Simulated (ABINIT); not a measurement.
# Atomic motion in the optical modes of InH₃

InH₃ in the cubic space group Pm3̄m. Drawn are three of the zone-centre modes. The arrows give direction and relative size of each atom's displacement. Modes computed with PBEsol in ABINIT (a plane-wave cutoff of 1088 eV and 8 × 8 × 8 k-points), at the computed lattice constants.

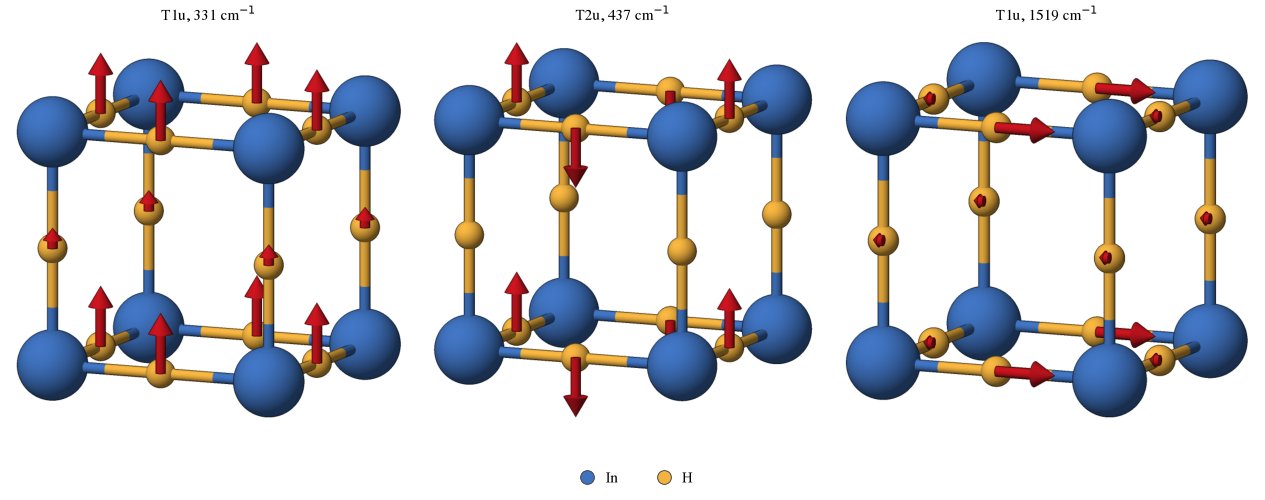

The T1u mode at 331 cm⁻¹ is threefold, so the motion can also point elsewhere; in it H has 98 % of the kinetic energy. The T2u mode at 437 cm⁻¹ is threefold, so the motion can also point elsewhere; in it the In atom stays at rest and the H atoms move. The T1u mode at 1519 cm⁻¹ is threefold, so the motion can also point elsewhere; in it only H atoms move.

The structure was drawn up for calculations; no measured crystal of this kind stands behind it.

Wall times in the study that this comes from, which may hold more runs than are used here (ABINIT, PBEsol, InH3, 4 atoms, k-mesh 8×8×8, cutoff 40 Ha), on shared hosts:

| run | hardware | wall time |
| --- | --- | --- |
| single point | 4 MPI ranks of Arm Neoverse V1 | 30 s |
| zone-centre linear response | 4 MPI ranks of Arm Neoverse V1 | 2.7 min |
| zone-centre analysis | 1 thread of Arm Neoverse V1 | 0.51 s |

Each time is that of one step. Some steps read the files of earlier runs, which need not all be listed here.
